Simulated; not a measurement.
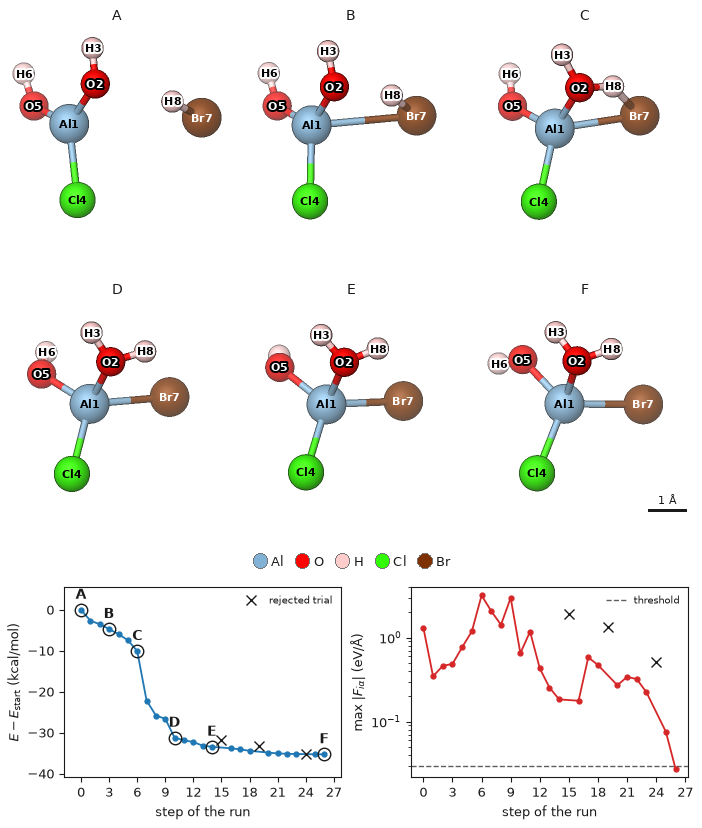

Frames of a relaxation of AlH₃O₂BrCl, marked on the history of the run. A ball-and-stick model, seen at a tilt.

The run was meant to prepare an end point of a later path (reaction) calculation, from a guessed geometry; whether the relaxed structure still is that end point isn't judged here.

Computed with an electronic-structure code, RKS r2SCAN-D4/def2-SVP. Set-up: no spin polarisation; force threshold 0.03 eV/Å; at most 50 steps.

What happens along the run?

Answer. The energy falls by 35.3 kcal/mol in 23 accepted moves (26 points after the start). The largest force component goes from 1.3 to 0.027 eV/Å. The line search rejected the trial steps at points 15, 19, 24 of the run, counted from 0. H8 moves most after the best rigid fit: 1.23 Å. Largest moves by element: H 1.23 Å, Br 0.99 Å, O 0.88 Å, Al 0.82 Å, Cl 0.23 Å. Some distances before and after: Br7–H8 1.504 → 2.989 Å, Al1–Br7 3.606 → 2.288 Å, O2–H8 2.201 → 0.973 Å, Al1–O2 1.751 → 1.954 Å. New bonds form, among them: Al1–Br7 (3.61 → 2.29 Å), O2–H8 (2.20 → 0.97 Å). Bonds break, among them: Br7–H8 (1.50 → 2.99 Å). Bond angles that change, for instance: O2–Al1–O5 125.5° → 88.0°, Al1–O2–H3 122.3° → 100.8°, O2–Al1–Cl4 116.4° → 109.0°. The run took 43 s on 4 threads of Intel(R) Xeon(R) Platinum 8488C (Sapphire Rapids), on a shared host, peak memory 0.22 GiB. From step 0 to 3: Br7 moves most (0.53 Å), energy −4.68 kcal/mol. From step 3 to 6: H8 moves most (0.42 Å), energy −5.39 kcal/mol. From step 6 to 10: H8 moves most (0.50 Å), energy −21.2 kcal/mol. From step 10 to 14: O5 moves most (0.24 Å), energy −2.19 kcal/mol. From step 14 to 26: H6 moves most (0.53 Å), energy −1.84 kcal/mol.

```csv
step,"E − E(0), kcal/mol","largest force component, eV/Å",note
0,0.00,1.3136,
1,-2.65,0.3466,
2,-3.51,0.4614,
3,-4.68,0.4865,
4,-5.95,0.7691,
5,-7.39,1.1890,
6,-10.07,3.1805,
7,-22.16,2.0689,
8,-25.80,1.4219,
9,-26.61,2.9733,
10,-31.24,0.6529,
11,-31.83,1.1813,
12,-32.28,0.4309,
13,-33.16,0.2544,
14,-33.43,0.1839,
15,-31.81,1.8967,rejected
16,-33.80,0.1774,
17,-34.06,0.5825,
18,-34.41,0.4720,
19,-33.32,1.3511,rejected
20,-34.85,0.2712,
21,-35.05,0.3409,
22,-35.14,0.3212,
23,-35.19,0.2233,
24,-35.19,0.5114,rejected
25,-35.26,0.0757,
26,-35.28,0.0275,
```

Limits of the set-up: the start holds two separate molecules, 2.2 Å apart at their closest, whose relative position is a soft coordinate.
